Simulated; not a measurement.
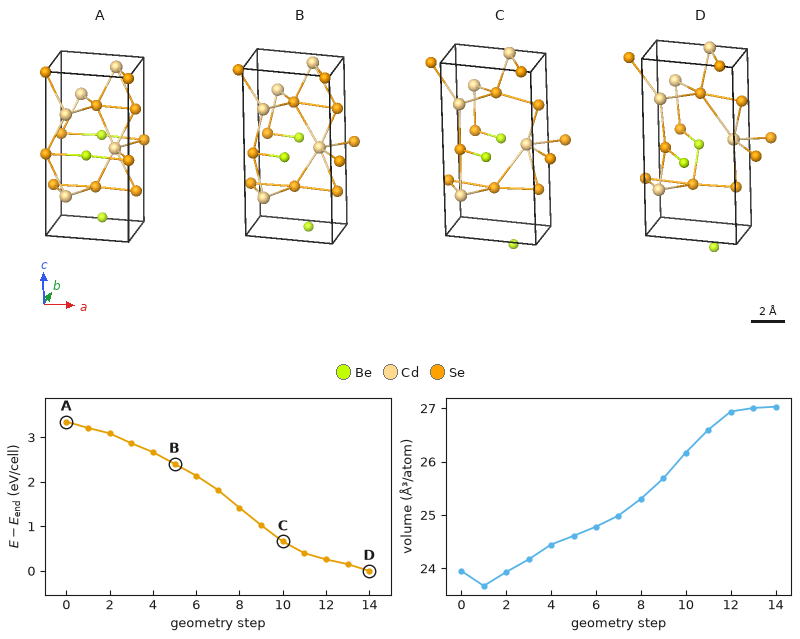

Frames of a relaxation of solid BeCd$_{2}$Se$_{3}$ (a generated structure, set up in P1) (coarse preliminary run), marked on the history of the run. A ball-and-stick model of the cell of the calculation, seen slightly off an axis.

Level of theory: DFT PBE, scalar-relativistic, plane waves, PAW.

Input file:
```yaml
crystal:
  lattice:
    - [0.010915121, -0.0852676151, 5.2247481277]
    - [5.2293034478, -0.009392962, 0.0111136072]
    - [-0.0187859239, 10.5232352653, -0.1736363301]
  atoms:
    - { symbol: Be, position: [0.4986578707, -0.0077241234, 0.0063927711] }
    - { symbol: Be, position: [0.4912231106, -0.0025761413, 0.5076561292] }
    - { symbol: Cd, position: [0.2401149487, 0.0094025646, 0.2473195146] }
    - { symbol: Cd, position: [0.2432417571, 0.0005487672, 0.7476847655] }
    - { symbol: Cd, position: [0.7585276819, 0.5070070776, -0.005731465] }
    - { symbol: Cd, position: [0.7465102337, 0.4813739414, 0.5011219317] }
    - { symbol: Se, position: [0.0017212031, 0.4994470349, 0.2490544238] }
    - { symbol: Se, position: [-0.009199803, 0.5047092518, 0.7471237742] }
    - { symbol: Se, position: [-0.0038085534, 0.0182247052, -0.0059855118] }
    - { symbol: Se, position: [0.0024382003, -0.0026012182, 0.4981530335] }
    - { symbol: Se, position: [0.5103369736, 0.4937403973, 0.2558700059] }
    - { symbol: Se, position: [0.5202363768, 0.4984477429, 0.7513406273] }
basis:
  ecutwfc: 420
kpoints:
  mp_grid: { grid: [4, 4, 2] }
hamiltonian:
  xc: pbe
scf:
  occupations: { method: gaussian, width: 0.2 }
  lower_state_search: "off"
output:
  forces: true
  stress: true
  eigenvalues: true
relax:
  adjacent_minimum: "off"
  f_tol: 0.025
  max_steps: 60
  cell: { stress_tol: 0.25 }
```

Run as
```bash
dft run input.yaml --threads 1 --pin off --max-ram 2560MiB --backend cpu --events-out ev --progress --plain --runs-dir out
```

> What happens along the run?

The run was cut off at its time limit before the relaxation converged, so the last structure is only a point on the way. The energy falls by 3.354 eV per cell of the calculation in 14 geometry steps. Largest force component: 1 eV/Å at the start, 0.35 eV/Å at the end. Pressure: 0.29 GPa at the start and 0.04 GPa at the end. The largest move relative to the cell is that of Be1, 1.74 Å along [2 −2 −3]. Largest moves by element: Be 1.74 Å, Se 1.34 Å, Cd 1.14 Å. The drawn cell changes as follows: a 5.225 → 5.727 Å (+9.6 %), b 5.229 → 4.996 Å (−4.5 %), c 10.525 → 11.372 Å (+8.0 %), α 90.2° → 91.8°, β 91.9° → 94.1°, γ 89.8° → 89.5°; the volume changes by +12.8 %. Near-neighbour distances that change, for instance: Be1–Se9 2.628 → 4.635 Å, Be2–Se10 2.676 → 4.517 Å, Be1–Se12 3.722 → 2.106 Å, Be2–Se11 3.733 → 2.510 Å. New near contacts form: Be1–Se12 (3.72 → 2.11 Å), Be2–Se11 (3.73 → 2.51 Å). Near contacts open: Be1–Se9 (2.63 → 4.64 Å). Bond angles that change, for instance: Be2–Se10–Cd4 63.7° → 108.4°, Cd3–Se10–Cd4 129.2° → 165.8°, Be1–Se9–Cd4 120.7° → 84.3°. The space group stays P1 (No. 1). From step 0 to 5: Be1 moves most (0.57 Å), volume +2.7 %, energy −0.947 eV per cell of the calculation. From step 5 to 10: Be1 moves most (1.00 Å), volume +6.3 %, energy −1.745 eV per cell of the calculation. From step 10 to 14: Be2 moves most (0.68 Å), volume +3.3 %, energy −0.662 eV per cell of the calculation.

| step | E − E(0), meV/atom | largest force component, eV/Å | pressure, GPa | volume, Å³/atom |
| --- | --- | --- | --- | --- |
| 0 | 0.00 | 1.0060 | 0.29 | 23.953 |
| 1 | -11.72 | 0.3935 | 0.52 | 23.673 |
| 2 | -21.83 | 0.6948 | -0.01 | 23.934 |
| 3 | -40.38 | 0.4162 | 0.45 | 24.169 |
| 4 | -56.92 | 0.7540 | 0.38 | 24.448 |
| 5 | -78.95 | 0.5573 | 0.35 | 24.610 |
| 6 | -100.93 | 0.5745 | 0.45 | 24.783 |
| 7 | -127.73 | 0.5900 | 0.56 | 24.989 |
| 8 | -161.17 | 0.5948 | 0.76 | 25.304 |
| 9 | -193.76 | 0.5330 | 0.82 | 25.687 |
| 10 | -224.34 | 0.3822 | 0.54 | 26.172 |
| 11 | -246.28 | 0.3794 | 0.14 | 26.597 |
| 12 | -257.95 | 0.3095 | -0.27 | 26.940 |
| 13 | -266.73 | 0.2458 | -0.15 | 27.007 |
| 14 | -279.47 | 0.3543 | 0.04 | 27.031 |

Time and hardware: the PBE cell relaxation behind this (12 atoms in its input) was stopped at its time limit after 8.2 min of wall time on one thread of Intel Xeon 6975P-C (Granite Rapids), with a peak memory of 0.8 GiB. The host was shared, and the program was a development build.
